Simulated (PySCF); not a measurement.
Run report: SiH$_{4}$, geometry relaxation

System: SiH$_{4}$.
Method: RKS PBE0-D4/def2-TZVP, density fitting (PySCF 2.14.0).

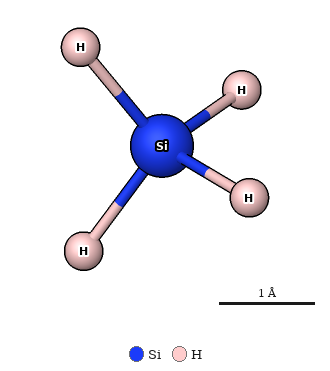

**Figure 1.** The structure as given in the input (ball-and-stick view, seen at a tilt).

Input:
```python
import json, numpy as np
from pyscf import gto, scf, dft, mp, cc
EV, BOHR = 27.211386245988, 0.529177210903
mol = gto.M(atom="""
Si -0.868364 0.050854 -0.281047
H -0.559834 -1.102210 -1.158510
H -1.946540 0.880980 -0.869211
H -1.245853 -0.409715 1.075655
H 0.349989 0.909858 -0.173613
""", basis="def2-tzvp", charge=0, spin=0, max_memory=7225, verbose=0)
def mean_field(mol, dm=None):
    mf = dft.RKS(mol, xc="pbe0").density_fit()
    mf.conv_tol = 1e-9; mf.grids.level = 4
    mf.kernel(dm0=dm)
    if not mf.converged: mf = mf.newton().run(mf.mo_coeff, mf.mo_occ)
    assert mf.converged
    return mf
def d4(mol):
    from pyscf.dispersion.dftd4 import DFTD4Dispersion
    real = gto.M(atom=[(mol.atom_pure_symbol(i), mol.atom_coord(i)) for i in range(5)], unit='B', charge=mol.charge, spin=None, basis='def2-svp', verbose=0)
    r = DFTD4Dispersion(real, xc="pbe0", atm=True).get_dispersion(grad=True); return r["energy"], r["gradient"]
def energy_and_gradient(mol, dm=None):
    mf = mean_field(mol, dm); e, g = d4(mol)
    return mf, (mf.e_tot + e) * EV, (mf.nuc_grad_method().kernel()[:5] + g) * EV / BOHR
out = {}
# rational-function steps on a BFGS-updated Hessian; the first Hessian (eV/A^2) comes from GFN2-xTB
H = np.load("h0.npy"); x = mol.atom_coords(unit="A").ravel(); dm = old = None; trust = 0.2; steps = []
for it in range(90):
    mol.set_geom_(x.reshape(-1, 3), unit="A"); mf, e, g = energy_and_gradient(mol, dm); g = g.ravel(); dm = mf.make_rdm1()
    print(f"relax step {it + 1}: E = {e:.6f} eV, largest force component {abs(g).max():.4f} eV/A", flush=True); steps.append([e, x.reshape(-1, 3).tolist(), (-g).reshape(-1, 3).tolist()])
    if abs(g).max() < 0.008: out['converged'] = True; break
    if old is not None:
        s, z = x - old[0], g - old[1]
        if s @ z > 1e-8: H = H + np.outer(z, z) / (s @ z) - np.outer(H @ s, H @ s) / (s @ H @ s)
        trust = max(0.03, trust / 2) if e > old[2] + 1e-4 else min(0.35, trust * 1.3)
    w, V = np.linalg.eigh(H); w = np.maximum(abs(w), 0.08); f = V.T @ g; M = np.diag(np.append(w, 0.0)); M[-1, :-1] = M[:-1, -1] = f
    dx = V @ (-f / (w - np.linalg.eigvalsh(M)[0])); big = np.linalg.norm(dx.reshape(-1, 3), axis=1).max(); dx *= min(1, trust / big)
    old = (x, g, e); x = x + dx
out.update(energy=e, forces=steps[-1][2], positions=steps[-1][1], steps=steps)
out['s2'] = mf.spin_square()[0]; out['nelec'] = mol.nelec
print(f"Total energy {out['energy']:.6f} eV, <S^2> {out['s2']:.4f}")
json.dump(out, open("out.json", "w"), default=float)
```

Launch command:
```bash
OMP_NUM_THREADS=4 python run.py
```

Log:
```
relax step 1: E = -7939.115872 eV, largest force component 0.3137 eV/A
relax step 2: E = -7939.120801 eV, largest force component 0.0992 eV/A
relax step 3: E = -7939.121160 eV, largest force component 0.0073 eV/A
```

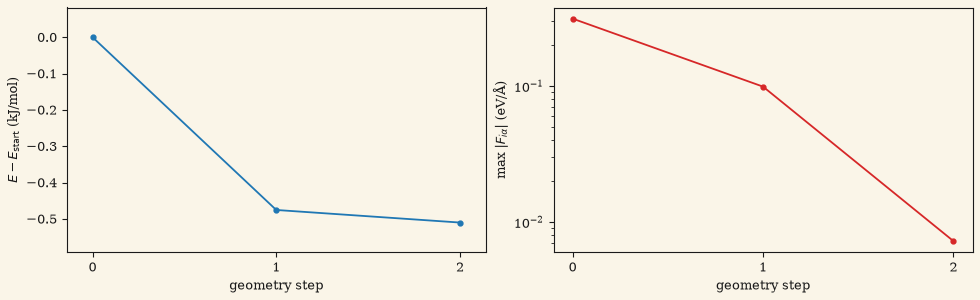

**Figure 2.** Progress of the relaxation, step by step (the first geometry is step 0 here and step 1 in the log).

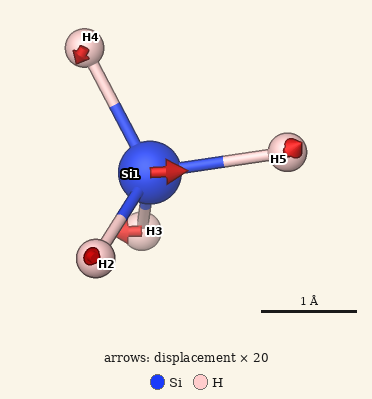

**Figure 3.** The starting structure with the displacements as red arrows, magnified 20 times (ball-and-stick view, seen at a tilt). The two geometries are laid on each other by the best rigid fit. Over 2 geometry steps the energy falls by 0.51 kJ/mol. The largest force component goes from 0.31 to 0.0073 eV/Å. The largest move after the best rigid fit is that of Si1, 0.021 Å. Largest moves by element: Si 0.021 Å, H 0.019 Å. Among the contacts that change: Si1–H5 1.495 → 1.485 Å. Among the angles that change: H3–Si1–H5 107.4° → 109.5°. (Atoms are counted from 1 in the order of the input.)

```
Total energy -7939.121160 eV, <S^2> 0.0000
```

Trajectory as extended XYZ (Å, eV, eV/Å), 3 frames, from step=1 to step=3:
```
5
Properties=species:S:1:pos:R:3:forces:R:3 step=1 energy=-7939.11587
Si   -0.8684    0.0509   -0.2810    0.3137   0.2962   0.0072
H    -0.5598   -1.1022   -1.1585   -0.0544  -0.0645  -0.0166
H    -1.9465    0.8810   -0.8692   -0.0980  -0.0625  -0.0111
H    -1.2459   -0.4097    1.0757   -0.0628  -0.0528   0.0139
H     0.3500    0.9099   -0.1736   -0.0985  -0.1163   0.0066
5
Properties=species:S:1:pos:R:3:forces:R:3 step=2 energy=-7939.12080
Si   -0.8503    0.0694   -0.2812   -0.0992  -0.0804  -0.0059
H    -0.5718   -1.0998   -1.1550    0.0126   0.0199   0.0104
H    -1.9608    0.8632   -0.8682    0.0292   0.0112   0.0057
H    -1.2533   -0.4113    1.0658    0.0187   0.0132  -0.0107
H     0.3656    0.9084   -0.1681    0.0387   0.0362   0.0005
5
Properties=species:S:1:pos:R:3:forces:R:3 step=3 energy=-7939.12116
Si   -0.8543    0.0661   -0.2814    0.0073  -0.0004   0.0024
H    -0.5712   -1.1003   -1.1555   -0.0004  -0.0001  -0.0008
H    -1.9564    0.8689   -0.8686   -0.0026   0.0018  -0.0014
H    -1.2532   -0.4114    1.0667   -0.0007   0.0003   0.0004
H     0.3646    0.9067   -0.1679   -0.0035  -0.0016  -0.0006
```

Summary:

```json
{"quantity": "outcome", "value": "converged"}
{"quantity": "total energy", "value": "−7939.1212 eV"}
{"quantity": "largest force (length of the vector) at the end", "value": "0.008 eV/Å"}
{"quantity": "hardware", "value": "4 threads of INTEL XEON PLATINUM @ 2.10GHz, 23 GiB of memory available, shared host"}
{"quantity": "wall time", "value": "3.7 s (CPU time 11 s)"}
{"quantity": "peak memory", "value": "0.61 GiB"}
```

Hardware used: 4 threads of Intel Xeon Platinum 8581C. The machine was shared with other jobs.
